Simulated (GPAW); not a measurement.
# S/Mo(100): work function by functional and basis, part 2 of 2

Aim: the work function of both faces of S/Mo(100), and its spread over functionals and bases.

GPAW 26.7.0; GPAW, PAW setups; slab in vacuum, relaxation (the session's first sound run).

So far, upper work function (eV): step 2 (relaxing the atoms, PBE, GPAW) 5.47; step 3 (plane waves, PBE) 5.47; step 4 (self-consistent run: xc = "LDA") 5.67.

### 5. Self-consistent run: xc = "vdW-DF2"

The same geometry under vdW-DF2, to see how far the functional moves the levels against the vacuum (the van der Waals functionals take revPBE setups).

File run.py:

```python
import json
import numpy as np
from ase import Atoms
from gpaw import GPAW, PW

slab = Atoms(
    ['Mo', 'Mo', 'Mo', 'Mo', 'Mo', 'S'],
    positions=[
        [0.00000, 0.00000, 8.00000],
        [1.57500, 1.57500, 9.57500],
        [0.00000, 0.00000, 11.15000],
        [1.57500, 1.57500, 12.75198],
        [0.00000, 0.00000, 14.35377],
        [0.00000, 0.00000, 16.49865]],
    cell=[[3.15, 0.0, 0.0], [0.0, 3.15, 0.0], [0.0, 0.0, 25.0195]],
    pbc=[True, True, False])

slab.calc = GPAW(mode=PW(400), xc='vdW-DF2', kpts={'size': (10, 10, 1), 'gamma': True},
                 occupations={'name': 'fermi-dirac', 'width': 0.1}, nbands='160%',
                 convergence={'density': 1e-05}, maxiter=200,
                 poissonsolver={'dipolelayer': 'xy'},
                 symmetry={'tolerance': 1e-3}, txt='slab.txt')
result = {}
energy = slab.get_potential_energy()
fermi = slab.calc.get_fermi_level()
v = slab.calc.get_electrostatic_potential().mean((0, 1)) - fermi
n = slab.calc.get_pseudo_density().mean((0, 1))
L = slab.cell[2, 2]
z = np.arange(len(v)) * L / len(v)
low, high = slab.positions[:, 2].min(), slab.positions[:, 2].max()
below, above = np.interp([low - 5.8, high + 5.8], z, v)
slopes = [np.interp(x, z, np.gradient(v, z)) for x in (low - 5.8, high + 5.8)]
eps = np.array([[slab.calc.get_eigenvalues(k, s) for k in range(len(slab.calc.get_ibz_k_points()))]
                for s in range(slab.calc.get_number_of_spins())]) - fermi
top, bottom = eps[eps < 0].max(), eps[eps > 0].min()
dipole = slab.get_dipole_moment()[2]
print(f'energy {energy:.4f} eV, Fermi level {fermi:.4f} eV, dipole {dipole:.5f} e A')
print(f'potential 5.8 A off the faces, from the Fermi level: lower {below:.4f} eV, upper {above:.4f} eV')
print(f'slope of the potential there: lower {slopes[0]:.5f}, upper {slopes[1]:.5f} eV/A')
print(f'nearest levels on the mesh: {top:.4f} and {bottom:.4f} eV')
print('magnetic moment', round(slab.get_magnetic_moment(), 3))
result.update(energy=energy, fermi=fermi, dipole=dipole, below=below, above=above, slopes=slopes, edges=[top, bottom],
              z=z.tolist(), v=v.tolist(), n=n.tolist(), positions=slab.positions.tolist(),
              forces=slab.get_forces(apply_constraint=False).tolist(), moments=slab.get_magnetic_moments().tolist())
json.dump(result, open('result.json', 'w'))
```

Run with:

```bash
$ OMP_NUM_THREADS=1 OPENBLAS_NUM_THREADS=1 python run.py
```

The log of the run:

```text
energy -493.5500 eV, Fermi level 1.6510 eV, dipole -0.07953 e A
potential 5.8 A off the faces, from the Fermi level: lower 4.3995 eV, upper 5.8505 eV
slope of the potential there: lower -0.00058, upper 0.00022 eV/A
nearest levels on the mesh: -0.0080 and 0.0006 eV
magnetic moment 0.0
```

Elapsed: 3.4 min, on 1 thread of Arm Neoverse V1, shared host; peak memory 0.43 GiB.

This step gave:

- dipole along the normal: -0.07953 e·Å
- levels nearest the Fermi level on the mesh: -0.008046, 5.59e-4 eV from the Fermi level
- upper work function: 5.850 eV
- lower work function: 4.399 eV

The upper face's work function is 5.850 eV, against 5.468 eV in the first plane-wave PBE run at this geometry.

### 6. OptPBE vdW: xc = "optPBE-vdW"

The same geometry under optPBE-vdW, to see how far the functional moves the levels against the vacuum (the van der Waals functionals take revPBE setups).

run.py: that of step 5 with these lines changed.

```diff
@@ -17,3 +17,3 @@
 
-slab.calc = GPAW(mode=PW(400), xc='vdW-DF2', kpts={'size': (10, 10, 1), 'gamma': True},
+slab.calc = GPAW(mode=PW(400), xc='optPBE-vdW', kpts={'size': (10, 10, 1), 'gamma': True},
                  occupations={'name': 'fermi-dirac', 'width': 0.1}, nbands='160%',
```

The log of the run:

```text
energy -130.0800 eV, Fermi level 1.6871 eV, dipole -0.08148 e A
potential 5.8 A off the faces, from the Fermi level: lower 4.1904 eV, upper 5.6770 eV
slope of the potential there: lower -0.00063, upper 0.00022 eV/A
nearest levels on the mesh: -0.0069 and 0.0379 eV
magnetic moment 0.0
```

Elapsed: 3.5 min, on 1 thread; peak memory 0.43 GiB.

This step gave:

| Property | Result |
| --- | --- |
| dipole along the normal | -0.08148 e·Å |
| levels nearest the Fermi level on the mesh | -0.006929, 0.03785 eV from the Fermi level |
| upper work function | 5.677 eV |
| lower work function | 4.190 eV |

The upper face's work function is 5.677 eV, against 5.468 eV in the first plane-wave PBE run at this geometry.

### 7. Self-consistent run: xc = "revPBE"

The same geometry under revPBE, to see how far the functional moves the levels against the vacuum.

run.py: that of step 6 with these lines changed.

```diff
@@ -17,3 +17,3 @@
 
-slab.calc = GPAW(mode=PW(400), xc='optPBE-vdW', kpts={'size': (10, 10, 1), 'gamma': True},
+slab.calc = GPAW(mode=PW(400), xc='revPBE', kpts={'size': (10, 10, 1), 'gamma': True},
                  occupations={'name': 'fermi-dirac', 'width': 0.1}, nbands='160%',
```

The log of the run:

```text
energy -54.9416 eV, Fermi level 1.9098 eV, dipole -0.08644 e A
potential 5.8 A off the faces, from the Fermi level: lower 3.8020 eV, upper 5.3790 eV
slope of the potential there: lower -0.00045, upper 0.00023 eV/A
nearest levels on the mesh: -0.0075 and 0.0548 eV
magnetic moment 0.0
```

The job ended after 3.5 min (1 thread; peak memory 0.29 GiB).

This step gave:

```
dipole along the normal                    : -0.08644 e·Å
levels nearest the Fermi level on the mesh : -0.007450, 0.05480 eV from the Fermi level
upper work function                        : 5.379 eV
lower work function                        : 3.802 eV
```

The electrostatic potential energy of an electron (without an applied field's), less the Fermi level, planar mean oscillates, so the rows of the table below give means over windows of 1.62 Å about each position, cut where the curve ends. Its maxima inside the range that stand out by 2 % of the span (Å: eV): 8.8: -7.45, 10.3: -7.97, 12.0: -7.36, 13.6: -7.27, 15.5: 1.38, 23.5: 5.38. Its minima: 8.0: -19.1, 9.6: -19.7, 11.2: -19.7, 12.7: -19.5, 14.4: -19.4, 16.5: -15.6.

Electrostatic potential energy of an electron (without an applied field's), less the Fermi level, planar mean against z; means over each step:

```tsv
z (Å)	electrostatic potential energy of an electron (without an applied field's), less the Fermi level, planar mean (eV)
0.81	3.89
2.43	3.80
4.05	3.79
5.67	3.45
7.29	-6.45
8.91	-13.3
10.53	-13.7
12.15	-13.2
13.77	-13.1
15.39	-3.89
17.01	-4.49
18.63	5.25
20.25	5.38
21.87	5.38
23.49	5.38
```

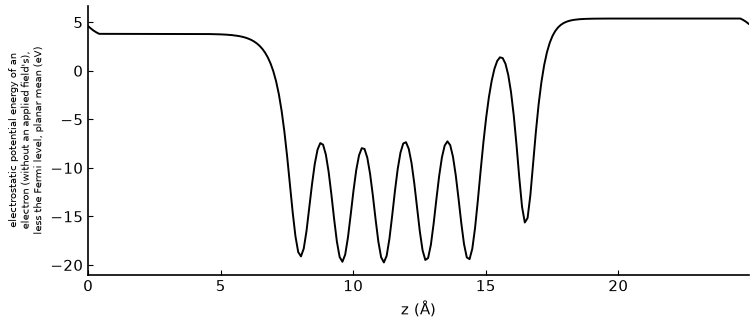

Electrostatic potential energy of an electron (without an applied field's), less the Fermi level, planar mean, plotted against z.

The upper face's work function is 5.379 eV, against 5.468 eV in the first plane-wave PBE run at this geometry.

### 8. Self-consistent run: xc = "RPBE"

The same geometry under RPBE, to see how far the functional moves the levels against the vacuum.

run.py: that of step 7 with these lines changed.

```diff
@@ -17,3 +17,3 @@
 
-slab.calc = GPAW(mode=PW(400), xc='revPBE', kpts={'size': (10, 10, 1), 'gamma': True},
+slab.calc = GPAW(mode=PW(400), xc='RPBE', kpts={'size': (10, 10, 1), 'gamma': True},
                  occupations={'name': 'fermi-dirac', 'width': 0.1}, nbands='160%',
```

The log of the run:

```text
energy -54.3624 eV, Fermi level 1.9246 eV, dipole -0.08784 e A
potential 5.8 A off the faces, from the Fermi level: lower 3.7803 eV, upper 5.3828 eV
slope of the potential there: lower -0.00048, upper 0.00023 eV/A
nearest levels on the mesh: -0.0069 and 0.0534 eV
magnetic moment 0.0
```

Elapsed: 3.6 min, on 1 thread; peak memory 0.29 GiB.

Numbers from this step:

```
dipole along the normal                    : -0.08784 e·Å
levels nearest the Fermi level on the mesh : -0.006877, 0.05338 eV from the Fermi level
upper work function                        : 5.383 eV
lower work function                        : 3.780 eV
```

The electrostatic potential energy of an electron (without an applied field's), less the Fermi level, planar mean oscillates, so the rows of the table below give means over windows of 1.62 Å about each position, cut where the curve ends. Its maxima inside the range that stand out by 2 % of the span (Å: eV): 8.8: -7.47, 10.3: -7.99, 12.0: -7.38, 13.6: -7.29, 15.5: 1.36, 23.5: 5.38. Its minima: 8.0: -19.1, 9.6: -19.7, 11.2: -19.8, 12.7: -19.5, 14.4: -19.4, 16.5: -15.6.

Electrostatic potential energy of an electron (without an applied field's), less the Fermi level, planar mean against z; means over each step:

```tsv
z (Å)	electrostatic potential energy of an electron (without an applied field's), less the Fermi level, planar mean (eV)
0.81	3.87
2.43	3.78
4.05	3.77
5.67	3.41
7.29	-6.48
8.91	-13.3
10.53	-13.7
12.15	-13.2
13.77	-13.1
15.39	-3.91
17.01	-4.50
18.63	5.25
20.25	5.38
21.87	5.38
23.49	5.38
```

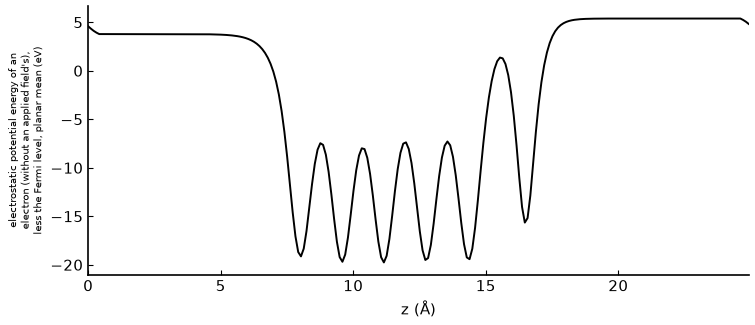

Electrostatic potential energy of an electron (without an applied field's), less the Fermi level, planar mean against z.

The upper face's work function is 5.383 eV, against 5.468 eV in the first plane-wave PBE run at this geometry.

### 9. Real-space grid: mode = "fd"

A real-space grid is a second complete basis, so it checks the plane-wave result.

run.py: that of step 8 with these lines changed.

```diff
@@ -3,3 +3,3 @@
 from ase import Atoms
-from gpaw import GPAW, PW
+from gpaw import GPAW
 
@@ -17,3 +17,3 @@
 
-slab.calc = GPAW(mode=PW(400), xc='RPBE', kpts={'size': (10, 10, 1), 'gamma': True},
+slab.calc = GPAW(mode='fd', h=0.18, xc='PBE', kpts={'size': (10, 10, 1), 'gamma': True},
                  occupations={'name': 'fermi-dirac', 'width': 0.1}, nbands='160%',
```

The log of the run:

```text
energy -57.4693 eV, Fermi level -4.7109 eV, dipole -0.08275 e A
potential 5.8 A off the faces, from the Fermi level: lower 3.9562 eV, upper 5.4656 eV
slope of the potential there: lower -0.00024, upper 0.00000 eV/A
nearest levels on the mesh: -0.0106 and 0.0580 eV
magnetic moment 0.0
```

The job ended after 17 min (1 thread; peak memory 1.2 GiB).

This step gave:

| Property | Result |
| --- | --- |
| dipole along the normal | -0.08275 e·Å |
| levels nearest the Fermi level on the mesh | -0.01057, 0.05796 eV from the Fermi level |
| upper work function | 5.466 eV |
| lower work function | 3.956 eV |

The upper face's work function is 5.466 eV, against 5.468 eV in the first plane-wave PBE run at this geometry.

### 10. Atomic orbitals: mode = "lcao"

Atom-centred orbitals end a few angstrom from the surface, which tests how much the density's tail matters.

run.py: that of step 9 with these lines changed.

```diff
@@ -17,4 +17,4 @@
 
-slab.calc = GPAW(mode='fd', h=0.18, xc='PBE', kpts={'size': (10, 10, 1), 'gamma': True},
-                 occupations={'name': 'fermi-dirac', 'width': 0.1}, nbands='160%',
+slab.calc = GPAW(mode='lcao', basis='dzp', h=0.18, xc='PBE', kpts={'size': (10, 10, 1), 'gamma': True},
+                 occupations={'name': 'fermi-dirac', 'width': 0.1}, nbands='120%',
                  convergence={'density': 1e-05}, maxiter=200,
```

The log of the run:

```text
energy -54.2361 eV, Fermi level -4.6705 eV, dipole -0.08100 e A
potential 5.8 A off the faces, from the Fermi level: lower 3.9318 eV, upper 5.4092 eV
slope of the potential there: lower -0.00004, upper 0.00000 eV/A
nearest levels on the mesh: -0.0091 and 0.0524 eV
magnetic moment 0.0
```

It took 33 min on 1 thread; peak memory 0.47 GiB.

This step gave:

```
dipole along the normal                    : -0.08100 e·Å
levels nearest the Fermi level on the mesh : -0.009123, 0.05243 eV from the Fermi level
upper work function                        : 5.409 eV
lower work function                        : 3.932 eV
```

The upper face's work function is 5.409 eV, against 5.468 eV in the first plane-wave PBE run at this geometry.

### 11. The ladder

Times are for 1 thread of Arm Neoverse V1, shared host. The series side by side:

```tsv
no.	run	upper work function (eV)	lower work function (eV)	time	memory (GiB)
1	pw	5.468	3.956	4.2 min	0.29
2	LDA	5.675	4.276	4 min	0.29
3	vdW DF2	5.850	4.399	3.4 min	0.43
4	optPBE vdW	5.677	4.190	3.5 min	0.43
5	revPBE	5.379	3.802	3.5 min	0.29
6	RPBE	5.383	3.780	3.6 min	0.29
7	fd	5.466	3.956	17 min	1.2
8	lcao	5.409	3.932	33 min	0.47
```

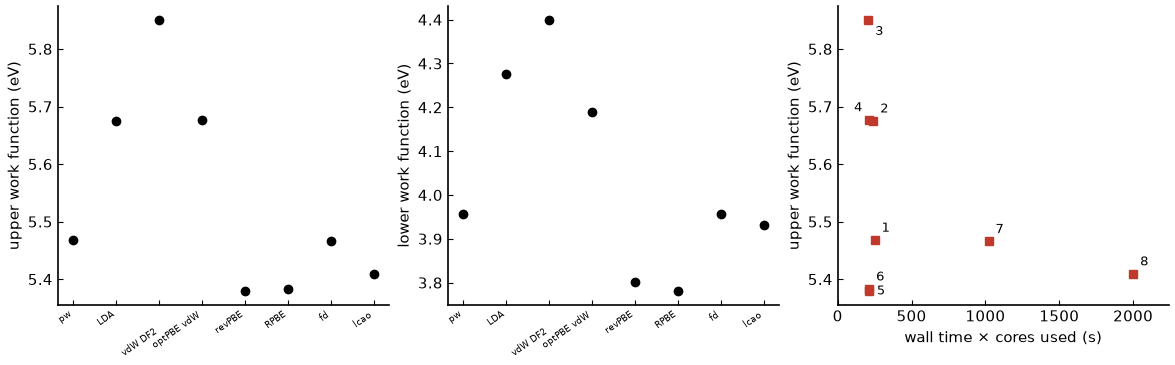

The series as plots; the last panel sets the first result against cost, with the runs numbered as in the table.

### 12. Side by side

Results and costs are gathered.

This step: comparison of work functions, dipole and cost (GPAW 26.7.0).

Ladder, by row:

```tsv
step	code	work function, upper (eV)	work function, lower (eV)	dipole (e Å)	wall time (s)	peak memory (GiB)	threads
pw	GPAW	5.468	3.956	-0.08284	250.3	0.29	1
LDA	GPAW	5.675	4.276	-0.07668	240.8	0.29	1
vdW-DF2	GPAW	5.85	4.399	-0.07953	206.6	0.43	1
optPBE-vdW	GPAW	5.677	4.19	-0.08148	212	0.43	1
revPBE	GPAW	5.379	3.802	-0.08644	208.6	0.29	1
RPBE	GPAW	5.383	3.78	-0.08784	213.1	0.29	1
fd	GPAW	5.466	3.956	-0.08275	1021	1.19	1
lcao	GPAW	5.409	3.932	-0.081	2000	0.47	1
```

### 13. Results

| Property | Result |
| --- | --- |
| work function, upper and lower face | 5.468 and 3.956 eV |
| dipole along the normal | -0.0828 e Å |

**Reading.** With plane waves and PBE the work function is 5.47 eV on the upper face and 3.96 eV on the lower. The two faces differ by 1.5 eV, the step that the slab's dipole makes (e p/(ε0 A) gives 1.5 eV), so the dipole layer is needed. Over the sound runs of the table the upper face's work function spans 5.379 (revPBE) to 5.850 eV (vdW-DF2). The cell of 9.92 Å² holds one S, started on one chosen site; other sites and coverages weren't tried. The in-plane lattice was kept as typed, which isn't the functional's own and leaves some strain; spin-orbit coupling and temperature are left out.

[Logs are printed without paths, hosts, clocks, repeated set-up lines and the standing remarks that a program may print on its own settings, such as how far it seeks lower states.]

[Hosts, paths, dates, database ids (printed as entryN), source tags and the programs' standing remarks are cut or masked in the printed files.]
